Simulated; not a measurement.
C₃H₈GeO (SMILES C[CH](C)[Ge][OH])

Input file:

```
crystal:
  periodic: [false, false, false]
  atoms:
    - {symbol: C, position_ang: [-1.117129, -0.212863, 0.382946]}
    - {symbol: C, position_ang: [0.354852, 0.146595, 0.456271]}
    - {symbol: C, position_ang: [1.249473, -1.019184, 0.039835]}
    - {symbol: Ge, position_ang: [0.941388, 1.767742, -0.610690]}
    - {symbol: O, position_ang: [-0.593621, 2.194998, -1.423788]}
    - {symbol: H, position_ang: [-1.763022, 0.602701, 0.723528]}
    - {symbol: H, position_ang: [-1.415597, -0.476783, -0.638616]}
    - {symbol: H, position_ang: [-1.352068, -1.083640, 1.005500]}
    - {symbol: H, position_ang: [0.608013, 0.413223, 1.493028]}
    - {symbol: H, position_ang: [2.313136, -0.767441, 0.099086]}
    - {symbol: H, position_ang: [1.045755, -1.331083, -0.990277]}
    - {symbol: H, position_ang: [1.087229, -1.896000, 0.676131]}
    - {symbol: H, position_ang: [-1.337908, 1.626933, -1.198055]}
basis:
  gaussian: {orbitals: def2-TZVPP}
hamiltonian: {xc: pbe0, dispersion: d4}
output: {orbitals: {seedname: orbitals}}
```

Launched as:

```sh
dft run in.yaml --threads 4 --pin off --events-out ev --progress --plain --max-ram 11315MiB
```

Geometry: PBE0-D4/def2-TZVP.

The calculation used RKS PBE0-D4/def2-TZVPP.

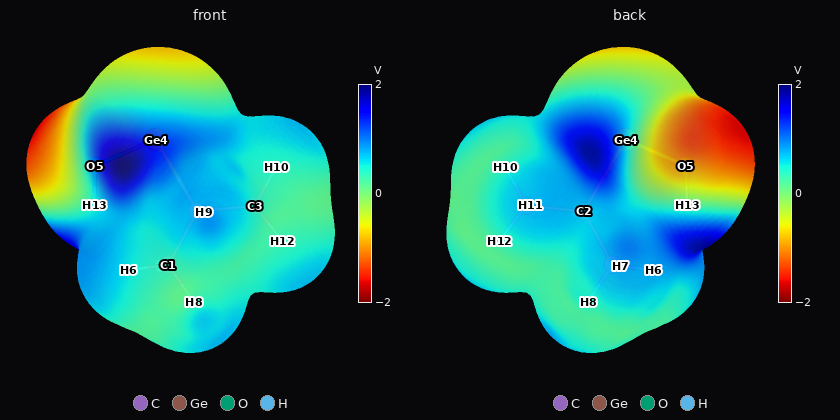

Figure 1. The electrostatic potential painted on the density surface at 0.002 e/bohr³, seen from the front and from behind; the colour scale runs from red (negative) to blue (positive).

**Where is the surface potential most negative and most positive?**

The most negative region (about −1.6 V, or −37 kcal/mol for a unit charge) lies over O5, the most positive (about +1.9 V, or +44 kcal/mol for a unit charge) over Ge4 and H13. O5 is a likely acceptor of a hydrogen bond.

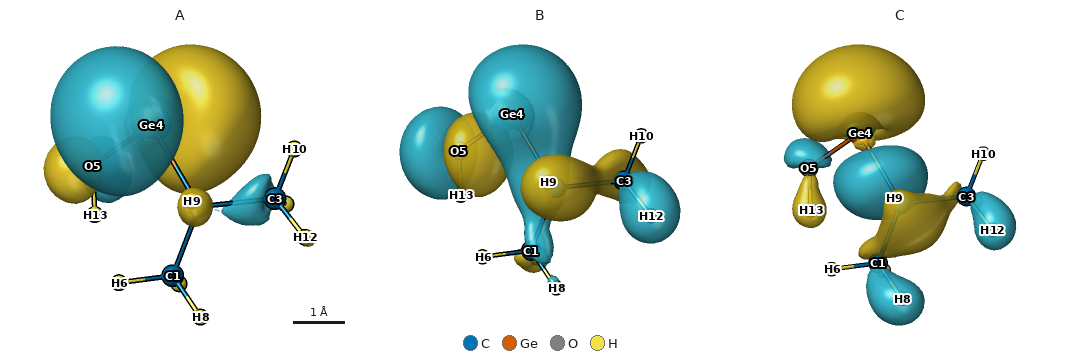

Figure 2. Three frontier orbitals at ±0.1 Å⁻³ᐟ² (yellow and cyan are the two phases), in no order.

**Order the three orbitals by energy and name them.**

B is the HOMO−1 (−8.66 eV). By Hirshfeld shares it lies mainly on O5 (about 40 %), Ge4 (about 30 %) and C2 (about 10 %). C is the HOMO (−6.26 eV). Its weight (Hirshfeld) is mainly on Ge4 (about 55 %) and C2 (about 25 %). A is the LUMO (−1.80 eV). By Hirshfeld shares it lies mainly on Ge4 (about 75 %) and O5 (about 10 %).

**What is the HOMO–LUMO gap?**

4.46 eV between the orbital energies.

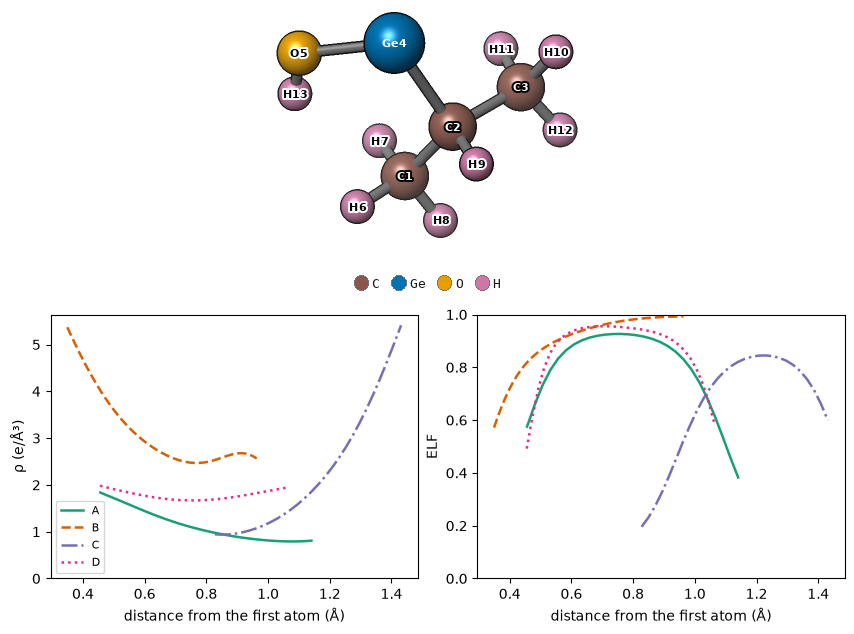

Figure 3. Total electron density and electron localisation function along straight lines between neighbouring atoms. The curves leave out the atomic cores. The structure is drawn too.

**Which curve belongs to which contact (C–C, C–Ge, Ge–O and O–H)? The first atom named is at distance zero.**

Curve A: C–Ge (2.03 Å): ρ is about 0.81 e/Å³ halfway; the ELF peaks at about 0.95 in the valence shell of C, 0.8 Å from its nucleus, and is about 0.75 at the midpoint. Curve B: O–H (0.96 Å): ρ at the midpoint is about 3.8 e/Å³; the ELF climbs to about 1 towards the hydrogen, as it does in any bond to H; an ordinary covalent bond to hydrogen. Curve C: Ge–O (1.79 Å): ρ at the midpoint is about 0.96 e/Å³; the ELF peaks at about 0.85 in the valence shell of O, 0.6 Å from its nucleus, and is about 0.35 at the midpoint. Curve D: C–C (1.52 Å): ρ at the midpoint is about 1.7 e/Å³; the ELF peaks at about 0.95 between the atoms (a shared electron pair).

The PBE0-D4/def2-TZVPP single point behind this (13 atoms in its input) took 4.8 s on 4 threads of Arm Neoverse V1. The host was shared, and the program was a development build.
